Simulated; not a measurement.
## Electronic structure of GaAs in real space

Input file:

```
crystal:
  lattice:
    - [0.0, 2.8265, 2.8265]
    - [2.8265, 0.0, 2.8265]
    - [2.8265, 2.8265, 0.0]
  atoms:
    - { symbol: Ga, position: [0.0, 0.0, 0.0] }
    - { symbol: As, position: [0.25, 0.25, 0.25] }
scf:
  occupations: { method: gaussian, width: 0.01 }
  n_extra_bands: 8
output:
  eigenvalues: true
  eigenstates:
    kpoints: [[0, 0, 0], [0.5, 0.5, 0.5], [0.5, 0.5, 0]]
    e_range: [-5, 5]
  write_density: true
  write_potential: true
  elf: true
  volumetric_format: npy
hamiltonian:
  xc: pbe
  pseudopotentials: { kind: paw_fr }
kpoints:
  mp_grid: { grid: [8, 8, 8] }
magnetization:
  noncollinear: true
  spin_orbit: true
```

Command:

```sh
dft run input.yaml --threads 4 --pin off --max-ram 6144MiB --backend cpu --events-out ev --progress --plain --runs-dir out
```

Below, planes, directions and counts refer to the conventional cell (a = 5.65 Å, b = 5.65 Å, c = 5.65 Å, α = 90.00°, β = 90.00°, γ = 90.00°).

Space group F-43m; a generated structure, not necessarily the stable one.

The calculation used an electronic-structure code, DFT PBE, spin-orbit coupling, plane waves, PAW.

Core electrons are frozen (PAW), and the valence fields are smoothed inside the atomic spheres.

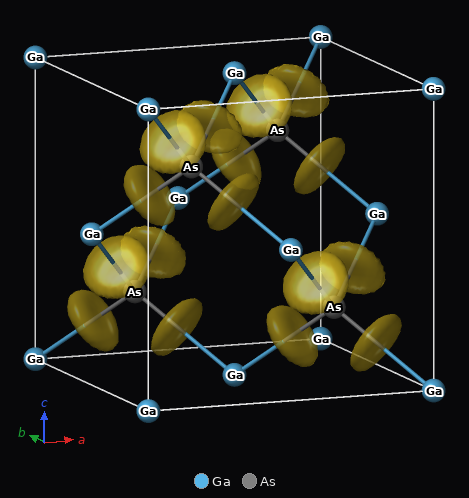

Figure 1. Isosurface of the ELF at 0.7 (yellow), seen slightly off an axis. Core shells and regions of very low density are left out. Sticks mark near contacts.

> Where are the electrons localised?

At this value the surface marks out 16 regions between bonded As–Ga atoms (shared pairs), counted in one cell of 8 atoms. Any copies at cell faces, edges or corners count once.


Ga–As (2.45 Å): the ELF peaks at about 0.80 between the atoms, as expected for localised, covalent bonding.

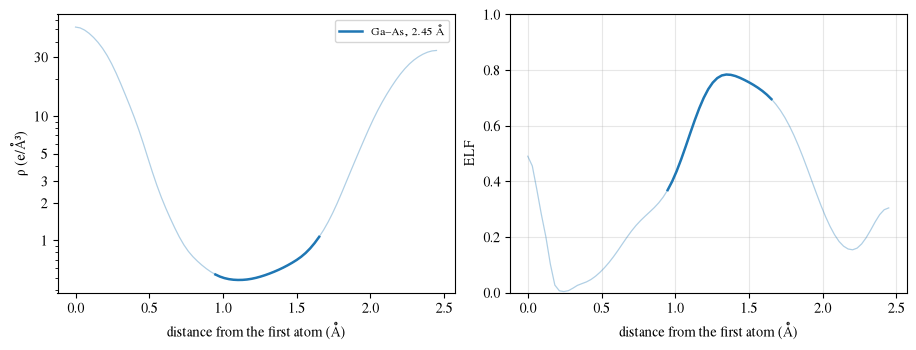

Figure 2. Valence electron density and ELF along straight lines between neighbouring atoms. Thin, pale parts lie inside the atomic spheres.

> What can be read from the curves?

Ga–As (2.45 Å): ρ at the midpoint is about 0.5 e/Å³; the ELF peaks at about 0.80 between the atoms; a shared electron pair.

> Does the calculation make it a metal, or give it a gap?

It is gapped, with a Kohn–Sham gap of 0.41 eV on the k-point mesh, an upper bound to the gap of this method.

The PBE single point with spin-orbit coupling behind this (2 atoms in its input) took 6.8 s of wall time on 4 threads of Arm Neoverse N1, with a peak memory of 0.53 GiB. The host was shared with other jobs. The program was a development build.
